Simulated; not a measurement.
C2H5FOSi: molecular dynamics (part 3 of 3)

The same run, continued: C2H5FOSi; RKS PBE-D4/def2-SVP. It belongs to a series of runs on one base structure; here: dynamics from the highest image of the converged band.

Geometry of the input (Å):
```
F  -1.4962  1.9391  -0.2714
C  -1.0687  1.2674  0.8104
C  -0.5550  0.0261  0.7211
O  -0.4505  -0.6672  -0.4588
Si 1.3693  -0.8976  -1.2729
H  -1.1789  1.8102  1.7616
H  -0.1712  -0.4915  1.6168
H  1.4389  -2.4091  -1.4134
H  2.2259  -0.6303  -0.0446
H  -0.0303  0.0017  -1.4459
```

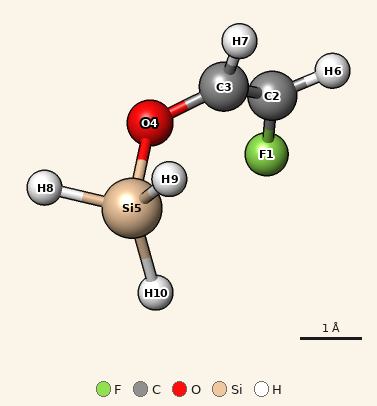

Figure 1. The geometry at step 105 of the log (ball-and-stick view, seen at a tilt; atoms are numbered from 1 in the order of the input).

```
Total energy: -14775.93154761 eV, -543.0054688885 hartree
Atom 0 at    -1.328713     1.882943    -0.483297 Å, force     0.677252    -1.842075     1.366307 eV/Å
Atom 1 at    -1.097236     1.149357     0.701607 Å, force    -0.165327     1.877556     0.784809 eV/Å
Atom 2 at    -0.562793    -0.101686     0.833966 Å, force    -1.621069     4.083647     1.713341 eV/Å
Atom 3 at    -0.178608    -0.753181    -0.180505 Å, force     0.305155    -2.497074    -3.373369 eV/Å
Atom 4 at     1.085440    -0.710955    -1.214131 Å, force     2.951550    -1.878873    -2.944562 eV/Å
Atom 5 at    -1.210535     1.855176     1.577610 Å, force    -0.272517    -0.839508    -0.543615 eV/Å
Atom 6 at    -0.362436    -0.573820     1.787169 Å, force    -0.174888     0.032618     1.023223 eV/Å
Atom 7 at     0.740060    -1.593637    -2.469082 Å, force    -0.346167     0.913233     0.652816 eV/Å
Atom 8 at     2.057250    -1.800862    -0.638999 Å, force    -0.117515     1.073916     0.058153 eV/Å
Atom 9 at     1.928543     0.546194    -1.890562 Å, force    -1.236474    -0.923438     1.262897 eV/Å
Dipole moment:     0.141464     0.029432     0.308743 e Å
```

Trajectory as extended XYZ (Å, eV, eV/Å), 20 of the 201 frames kept, from step=0 to step=200
```
10
Properties=species:S:1:pos:R:3:forces:R:3 step=0 time_fs=0.0 energy=-14774.36921 temperature=300.0
F    -1.4962    1.9391   -0.2714   -0.0017   0.0014  -0.0189
C    -1.0687    1.2674    0.8104    0.0071   0.0014   0.0304
C    -0.5550    0.0261    0.7211    0.0116  -0.0167  -0.0268
O    -0.4505   -0.6672   -0.4588   -0.0211  -0.0112   0.0143
Si    1.3693   -0.8976   -1.2729    0.0128   0.0056  -0.0040
H    -1.1789    1.8102    1.7616   -0.0020   0.0035  -0.0049
H    -0.1712   -0.4915    1.6168   -0.0032   0.0049   0.0078
H     1.4389   -2.4091   -1.4134   -0.0012   0.0008   0.0005
H     2.2259   -0.6303   -0.0446   -0.0005  -0.0021  -0.0002
H    -0.0303    0.0017   -1.4459   -0.0017   0.0125   0.0018
10
Properties=species:S:1:pos:R:3:forces:R:3 step=11 time_fs=5.5 energy=-14774.20686 temperature=143.4
F    -1.4856    1.9220   -0.2771   -0.2062   0.4752  -0.1438
C    -1.0797    1.2650    0.8101    0.6564  -0.1290   0.5723
C    -0.5789    0.0208    0.7057    0.3521   0.3854   1.1494
O    -0.4414   -0.6470   -0.4329   -0.2597  -1.5552  -1.3200
Si    1.3630   -0.8874   -1.2712   -0.0586  -0.4233   0.3084
H    -0.9603    1.8192    1.7653   -0.5578   0.0889  -0.3361
H    -0.1898   -0.5119    1.5973   -0.0265   0.2034   0.0501
H     1.4812   -2.4022   -1.4721   -0.1349   0.1766  -0.0323
H     2.2401   -0.7313   -0.0247   -0.0860   0.2604  -0.2237
H    -0.0395   -0.0838   -1.5539    0.3213   0.5178  -0.0244
10
Properties=species:S:1:pos:R:3:forces:R:3 step=21 time_fs=10.5 energy=-14774.25919 temperature=194.3
F    -1.4785    1.9121   -0.2839   -0.1725   0.4287  -0.0736
C    -1.0782    1.2610    0.8187    0.3382   0.4190  -0.3156
C    -0.5937    0.0225    0.7109    0.9291  -0.6423   0.8283
O    -0.4369   -0.6505   -0.4272   -0.3079  -1.4471  -0.7211
Si    1.3560   -0.8814   -1.2671   -1.2044  -0.0791   0.4302
H    -0.8818    1.8566    1.7120   -0.5840   0.2937   0.3524
H    -0.2034   -0.4970    1.6121   -0.0112   0.1938   0.0724
H     1.4893   -2.3618   -1.5356   -0.1313  -0.0725  -0.1692
H     2.2393   -0.7608   -0.0523    0.1741   0.4479  -0.0264
H     0.0372   -0.0452   -1.6635    0.9698   0.4578  -0.3775
10
Properties=species:S:1:pos:R:3:forces:R:3 step=32 time_fs=16.0 energy=-14775.21288 temperature=1116.5
F    -1.4731    1.9073   -0.2925   -0.1029   0.2489  -0.0463
C    -1.0680    1.2672    0.8240    0.3002   0.5363  -0.3380
C    -0.5899    0.0120    0.7320    0.9668  -0.5739  -0.2037
O    -0.4360   -0.6783   -0.4316    0.6052  -0.6699   0.5845
Si    1.3354   -0.8757   -1.2573   -2.9606   0.1210   1.5875
H    -0.9575    1.9371    1.7048   -0.4478  -0.4476  -0.0644
H    -0.2119   -0.4452    1.6700    0.0087  -0.0790   0.0499
H     1.4651   -2.3243   -1.6536   -0.0136   0.1735  -0.2896
H     2.2820   -0.6732   -0.1031    0.1976   0.4015  -0.3125
H     0.3924    0.1225   -1.9022    1.4463   0.2893  -0.9675
10
Properties=species:S:1:pos:R:3:forces:R:3 step=42 time_fs=21.0 energy=-14776.46787 temperature=2327.3
F    -1.4695    1.9062   -0.3009    0.0391   0.0975   0.0399
C    -1.0519    1.2806    0.8200    0.3148  -1.1864  -1.0144
C    -0.5679   -0.0060    0.7490    0.3143   1.0452   0.1277
O    -0.4251   -0.7151   -0.4294    2.0989  -0.1702   0.1549
Si    1.2913   -0.8680   -1.2361   -2.9992   1.8781   0.3987
H    -1.1386    1.9256    1.7061   -0.0448  -0.3089   0.2747
H    -0.2146   -0.4217    1.7339   -0.1337  -0.1563  -0.5922
H     1.4364   -2.2535   -1.8216   -0.0453   0.2511   0.1054
H     2.3626   -0.5052   -0.2168   -0.2141  -0.1920  -0.2472
H     1.0582    0.3145   -2.3076    0.6699  -1.2583   0.7524
10
Properties=species:S:1:pos:R:3:forces:R:3 step=53 time_fs=26.5 energy=-14775.84288 temperature=1724.8
F    -1.4646    1.9064   -0.3094    0.3398  -0.1125   0.1540
C    -1.0300    1.2729    0.7973   -0.6116  -0.8481  -0.0980
C    -0.5371   -0.0038    0.7636   -0.1054   0.8248  -1.1666
O    -0.3793   -0.7574   -0.4232    1.6381   0.8015   0.3061
Si    1.2172   -0.8427   -1.2099    0.6445   1.8732  -1.7416
H    -1.3337    1.8094    1.7350    0.5027  -0.3693  -0.3907
H    -0.2326   -0.4578    1.7130    0.0987  -0.3041   0.1394
H     1.3841   -2.1220   -1.9746   -0.3306  -0.2257   0.5176
H     2.3937   -0.3699   -0.3858   -0.4557  -0.5503   0.6493
H     1.9094    0.2299   -2.5659   -1.7207  -1.0895   1.6304
10
Properties=species:S:1:pos:R:3:forces:R:3 step=63 time_fs=31.5 energy=-14775.22168 temperature=1124.8
F    -1.4560    1.9053   -0.3153    0.4028  -0.0982   0.0502
C    -1.0208    1.2478    0.7711   -0.9936  -0.3528  -0.3080
C    -0.5093    0.0116    0.7562    0.5863  -1.6580  -0.8492
O    -0.3135   -0.7836   -0.4123   -0.5520   1.6423   0.9538
Si    1.1542   -0.8037   -1.2004    3.5080   0.1276  -2.2645
H    -1.4135    1.6335    1.7104    0.2427   0.5687   0.4707
H    -0.2366   -0.5419    1.6933   -0.2216   0.5318  -0.4196
H     1.2592   -2.0545   -1.9945   -0.4406  -0.5900   0.5047
H     2.3191   -0.3743   -0.3868   -0.2389  -0.4643   1.2713
H     2.3031   -0.1075   -2.4255   -2.2930   0.2929   0.5908
10
Properties=species:S:1:pos:R:3:forces:R:3 step=74 time_fs=37.0 energy=-14775.34788 temperature=1244.4
F    -1.4411    1.9029   -0.3215    0.1913   0.0787  -0.2574
C    -1.0338    1.2122    0.7418   -0.7819  -0.1737   1.1392
C    -0.4696   -0.0002    0.7240   -0.3581  -0.5142  -0.6814
O    -0.2522   -0.7852   -0.3846   -2.7958   1.4726   0.6777
Si    1.1195   -0.7608   -1.2106    3.8146  -3.0107   0.4907
H    -1.4095    1.5615    1.7338    0.3698   0.3975  -0.4626
H    -0.2747   -0.5479    1.6424    0.1246   0.0355   0.6428
H     1.0066   -2.1238   -1.8763   -0.1480  -0.0692   0.4043
H     2.1532   -0.5115   -0.0790   -0.4820  -0.4049   0.0504
H     2.1480   -0.3828   -2.1329    0.0653   2.1882  -2.0037
10
Properties=species:S:1:pos:R:3:forces:R:3 step=84 time_fs=42.0 energy=-14775.53939 temperature=1428.6
F    -1.4248    1.9014   -0.3301    0.0251  -0.0130  -0.3424
C    -1.0607    1.1754    0.7332    0.2275  -0.2734   0.2233
C    -0.4409   -0.0218    0.6880   -1.5722   1.3953   3.3213
O    -0.2370   -0.7651   -0.3513   -2.7872  -0.0904  -1.6649
Si    1.1210   -0.7471   -1.2168    3.2319  -3.6337   1.0420
H    -1.3283    1.6069    1.6959   -0.0321   0.3974   0.3494
H    -0.2873   -0.5187    1.6923    0.1040   0.3419  -0.5875
H     0.7569   -2.1990   -1.6807    0.8977   0.7609  -0.3342
H     1.9111   -0.7269    0.2109    0.3990   0.1130  -1.7065
H     1.9579   -0.1435   -2.2914   -0.4936   1.0020  -0.3005
10
Properties=species:S:1:pos:R:3:forces:R:3 step=95 time_fs=47.5 energy=-14775.13966 temperature=1045.5
F    -1.4062    1.8987   -0.3440   -0.0158  -0.6238  -0.0429
C    -1.0891    1.1384    0.7346   -0.3438   2.8341   0.7777
C    -0.4434   -0.0160    0.7116   -1.2150   0.9086   1.7625
O    -0.2667   -0.7434   -0.3419   -1.4864  -0.5076  -2.1179
Si    1.1504   -0.7645   -1.2138    0.8737  -0.0848  -1.2511
H    -1.2316    1.7218    1.6784   -0.0365  -0.4493  -0.3216
H    -0.2576   -0.4426    1.6918    0.3754  -0.5013   0.6804
H     0.7054   -2.1312   -1.5706    0.8761  -0.4881  -1.2946
H     1.7757   -0.9350    0.1344    1.7952   0.4233  -0.3515
H     1.6929    0.3690   -2.5773   -0.8228  -1.5112   2.1589
10
Properties=species:S:1:pos:R:3:forces:R:3 step=105 time_fs=52.5 energy=-14776.28457 temperature=2150.6
F    -1.3898    1.8887   -0.3576   -0.2145  -0.6837  -0.0081
C    -1.1197    1.1550    0.7485    0.3038   2.1420   0.0369
C    -0.4696    0.0050    0.7738    0.1740  -1.6493  -0.0610
O    -0.3168   -0.7305   -0.3641    0.4756   0.1510  -0.0322
Si    1.1853   -0.7836   -1.2207   -1.9549   0.5418  -0.5660
H    -1.1601    1.7662    1.6385   -0.4353   0.3381   0.7861
H    -0.1640   -0.4495    1.7707   -0.2674   0.3057  -0.8300
H     0.8774   -2.1419   -1.7627    0.5440   0.0298  -0.7931
H     2.0608   -1.0257   -0.0515    1.0349   0.4971  -0.0671
H     1.2573    0.5013   -2.3438    0.3397  -1.6724   1.5345
10
Properties=species:S:1:pos:R:3:forces:R:3 step=116 time_fs=58.0 energy=-14775.89261 temperature=1774.9
F    -1.3750    1.8685   -0.3729   -0.4006  -0.2343   0.0074
C    -1.1433    1.2190    0.7731    1.7746  -0.5850   1.3630
C    -0.5014    0.0032    0.8334   -0.9268   0.7915  -3.1684
O    -0.3649   -0.7156   -0.3888    1.1781  -0.3584   1.7634
Si    1.2089   -0.8060   -1.2300    0.0894  -4.0392   2.3816
H    -1.1916    1.8456    1.7058   -0.3780  -0.2600  -0.6139
H    -0.0991   -0.4277    1.7422   -0.0091  -0.3270   0.6491
H     1.2055   -2.1178   -2.1545   -0.1026   1.2457   0.7197
H     2.5857   -0.9873   -0.3108   -1.6023   0.4751  -0.9069
H     0.8585    0.3651   -1.7969    0.3774   3.2915  -2.1950
10
Properties=species:S:1:pos:R:3:forces:R:3 step=126 time_fs=63.0 energy=-14775.38071 temperature=1277.7
F    -1.3665    1.8466   -0.3859   -0.3869  -0.0300   0.5685
C    -1.1310    1.2681    0.8153    1.5283  -2.0388  -1.1093
C    -0.5435    0.0099    0.8343    0.1891   0.4076  -0.9368
O    -0.3909   -0.7075   -0.3861    1.0778  -0.8957   1.9346
Si    1.2261   -0.8469   -1.2243   -1.0529   3.3393  -0.7122
H    -1.3155    1.8899    1.6879   -0.1918   0.2320   0.3597
H    -0.0845   -0.4404    1.7742   -0.7598   0.3587  -0.7461
H     1.4791   -1.8349   -2.3728   -0.9609   0.0233   0.4745
H     2.7308   -0.8409   -0.7315   -1.2142  -0.0150   0.6117
H     0.6795    0.6651   -1.6400    1.7713  -1.3813  -0.4445
10
Properties=species:S:1:pos:R:3:forces:R:3 step=137 time_fs=68.5 energy=-14774.86078 temperature=776.2
F    -1.3625    1.8220   -0.3921   -0.1135   0.2158   0.8453
C    -1.0878    1.2858    0.8422   -0.6035   0.2803  -1.7530
C    -0.5878    0.0274    0.8071    0.6263  -0.1855  -0.6257
O    -0.4003   -0.7135   -0.3520    1.2763  -0.9155   0.5464
Si    1.2329   -0.8636   -1.2228   -2.7210   4.9249  -1.1204
H    -1.4737    1.9319    1.6832    0.5960  -0.7677  -0.4075
H    -0.2201   -0.4136    1.7182    0.0693  -0.5336   0.9638
H     1.5265   -1.5281   -2.5140   -1.2201  -1.0294  -0.2638
H     2.6469   -0.6776   -1.0117    1.2449  -0.3394   1.9106
H     0.9050    0.7298   -1.6214    0.8452  -1.6501  -0.0956
10
Properties=species:S:1:pos:R:3:forces:R:3 step=147 time_fs=73.5 energy=-14775.29338 temperature=1194.6
F    -1.3607    1.8031   -0.3878   -0.0584   1.0136  -0.1214
C    -1.0554    1.2994    0.8283   -0.7026  -0.6081  -2.4047
C    -0.6132    0.0365    0.7779    1.3204  -1.5982   2.4730
O    -0.3882   -0.7332   -0.3121    1.8008  -0.6515  -1.0781
Si    1.2194   -0.8392   -1.2306   -0.2757   0.2317  -0.0910
H    -1.5116    1.8406    1.6418    0.1110   0.3202   0.8753
H    -0.3735   -0.4563    1.7797   -0.2373   0.3577  -0.7677
H     1.2801   -1.4713   -2.6528   -0.6775  -0.4977   1.1336
H     2.7419   -0.6337   -0.8415   -0.9119  -1.2326   0.9093
H     1.3163    0.4790   -1.6555   -0.3688   2.6649  -0.9284
10
Properties=species:S:1:pos:R:3:forces:R:3 step=158 time_fs=79.0 energy=-14776.11691 temperature=1989.4
F    -1.3601    1.7976   -0.3862   -0.2685   1.8314  -1.6542
C    -1.0382    1.3016    0.7720   -0.6992  -1.7242   1.4611
C    -0.6152    0.0183    0.7902    0.3230   0.2111   0.2506
O    -0.3437   -0.7657   -0.2858    1.9575  -0.0614  -1.3916
Si    1.1997   -0.8000   -1.2416    0.1682   2.2328   0.3435
H    -1.4711    1.7649    1.7102    0.5291   0.0169  -0.8366
H    -0.5744   -0.4650    1.7523    0.3678  -0.5144   0.9256
H     0.8354   -1.5519   -2.5308    0.2586  -0.2411   0.8981
H     2.6263   -0.8919   -0.4186   -1.6802  -0.7905  -0.5293
H     1.6835    0.6220   -1.8575   -0.9563  -0.9607   0.5329
10
Properties=species:S:1:pos:R:3:forces:R:3 step=168 time_fs=84.0 energy=-14776.28722 temperature=2153.8
F    -1.3623    1.8152   -0.4041    0.0989   1.2421  -1.2341
C    -1.0358    1.2691    0.7392   -0.1330  -1.8489   0.6257
C    -0.6073   -0.0037    0.8160    0.4141  -1.3235  -0.0825
O    -0.2749   -0.7952   -0.2810    0.0158   1.4086   0.5748
Si    1.1821   -0.7490   -1.2479   -0.5815   0.3675   0.9887
H    -1.3396    1.7366    1.6611   -0.3507   0.9081   0.5369
H    -0.6796   -0.5299    1.8220    0.5342   0.4297  -0.8263
H     0.4846   -1.6875   -2.2096    0.9480   0.0474  -0.3367
H     2.1494   -1.3171   -0.1423   -0.0731   0.3240  -1.1451
H     1.8055    0.6412   -1.9563   -0.8726  -1.5551   0.8986
10
Properties=species:S:1:pos:R:3:forces:R:3 step=179 time_fs=89.5 energy=-14775.02107 temperature=932.1
F    -1.3626    1.8506   -0.4396    0.8360  -0.5985   0.4798
C    -1.0415    1.2030    0.7243   -1.0482   1.7726   0.7656
C    -0.5886   -0.0521    0.8349    0.4368  -0.1516  -2.3380
O    -0.2019   -0.8036   -0.2653   -2.8715   2.2128   2.1876
Si    1.1561   -0.6945   -1.2444   -2.1679  -6.0721   2.2512
H    -1.2439    1.8583    1.6282   -0.0306  -0.6974  -0.7328
H    -0.6569   -0.5466    1.7894    0.3994  -0.4756   0.8866
H     0.3585   -1.8092   -1.9510    1.1756   0.5957  -1.3572
H     1.6265   -1.7034   -0.1376    1.9309   0.8596  -0.9073
H     1.7528    0.3553   -1.8781    1.3396   2.5545  -1.2355
10
Properties=species:S:1:pos:R:3:forces:R:3 step=189 time_fs=94.5 energy=-14775.18294 temperature=1086.4
F    -1.3526    1.8765   -0.4675    0.9065  -1.5376   1.0080
C    -1.0648    1.1676    0.7213   -0.1893   0.4262  -1.2845
C    -0.5654   -0.1009    0.8191   -1.0038   2.1312   1.6820
O    -0.1753   -0.7797   -0.2217   -2.1293   0.2181  -0.1043
Si    1.1186   -0.6874   -1.2266    1.0347  -2.7520  -0.8708
H    -1.1852    1.8775    1.5131   -0.3991   0.2200   1.2396
H    -0.5319   -0.6051    1.8425    0.1430   0.5228  -0.8400
H     0.5118   -1.7879   -2.0345    0.1670   0.5332  -1.4858
H     1.5891   -1.8549   -0.3510    2.0752   0.7373  -0.1436
H     1.8886    0.4613   -1.9581   -0.6051  -0.4992   0.7995
10
Properties=species:S:1:pos:R:3:forces:R:3 step=200 time_fs=100.0 energy=-14775.93151 temperature=1810.1
F    -1.3287    1.8829   -0.4833    0.6773  -1.8421   1.3663
C    -1.0972    1.1494    0.7016   -0.1653   1.8776   0.7848
C    -0.5628   -0.1017    0.8340   -1.6211   4.0836   1.7133
O    -0.1786   -0.7532   -0.1805    0.3052  -2.4971  -3.3734
Si    1.0854   -0.7110   -1.2141    2.9516  -1.8789  -2.9446
H    -1.2105    1.8552    1.5776   -0.2725  -0.8395  -0.5436
H    -0.3624   -0.5738    1.7872   -0.1749   0.0326   1.0232
H     0.7401   -1.5936   -2.4691   -0.3462   0.9132   0.6528
H     2.0572   -1.8009   -0.6390   -0.1175   1.0739   0.0582
H     1.9285    0.5462   -1.8906   -1.2365  -0.9234   1.2629
```

Results in brief

```csv
quantity,value
outcome,finished
mean temperature over the second half,1524 K
trajectory,"200 steps, 100 fs"
ensemble,nve
temperature in the input,300.0 K
time step,0.5 fs
potential energy (last step),−14775.9315 eV
mean-field energy (last step),−14775.7445 eV
largest force (length of the vector) (last step),4.716 eV/Å
wall time,4.5 min (CPU time 8.8 min)
peak memory,0.12 GiB
```

So short a trajectory is not equilibrated.

Hardware used: 2 threads of Arm Neoverse V2. The host was shared, and the program was a development build.
